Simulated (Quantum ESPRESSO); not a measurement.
# Energy and gap at +3 % biaxial strain: honeycomb GaN, 1 layer

How the rows were computed: Quantum ESPRESSO 7.5 driven by ASE, PBE, GBRV ultrasoft, ESM (bc1); atomic heights clamped; cell area 8.930 Å² at zero strain.

```tsv
strain (%)	energy (meV a cell)	gap on the mesh (eV)
−3	116.03	2.670
−1.5	29.25	2.438
0	0.00	2.182
+1.5	20.25	1.907
```

**Question.** What are energy and gap at +3 %, and how stiff is the sheet?

**Worked estimate.** About zero, E'' = (29.25 + 20.25 − 2 × 0.00)/1.5² = 22.00 meV per %² and E' = (20.25 − 29.25)/3 = −3.00 meV per %. With E = A K ε², where K = (C11 + C22)/2 + C12 (C11 + C12 for a hexagonal sheet), K = 22.00 × 10/(2 × 8.930) × 16.02 = 197 N/m. The parabola gives E(+3 %) = 0.00 + 3 × (−3.00) + 4.5 × 22.00 = 90.0 meV. Continuing the last slope, the gap is 2 × 1.907 − 2.182 = 1.632 eV.

**The withheld run.** E = 83.1 meV and the gap 1.619 eV. The parabola misses by +6.9 meV, too high, since bonds soften under tension. The gap's line misses by +0.013 eV.

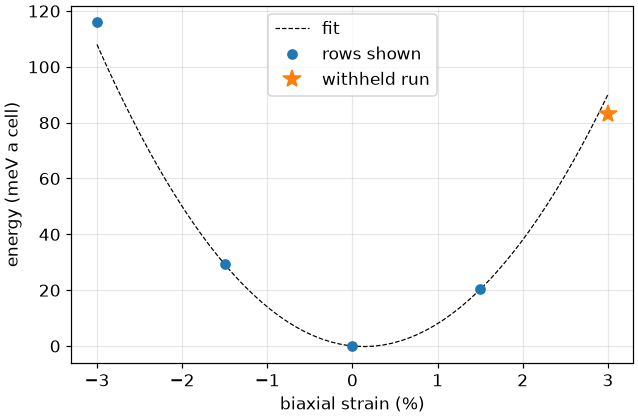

The rows shown, the fit and the withheld run.

Caveats: Clamped heights stiffen sheets with several planes. Semilocal gap, no spin-orbit coupling.

Measured cost: 93 s on 2 MPI ranks of AMD EPYC 7R43 (Zen 3), shared host (Quantum ESPRESSO, whole script of 5 runs, PBE, GaN, k-mesh 12×12×1, cutoff 40 Ry).

[Logs are printed without paths, hosts, clocks, repeated set-up lines and the standing remarks that a program may print on its own settings, such as how far it seeks lower states.]
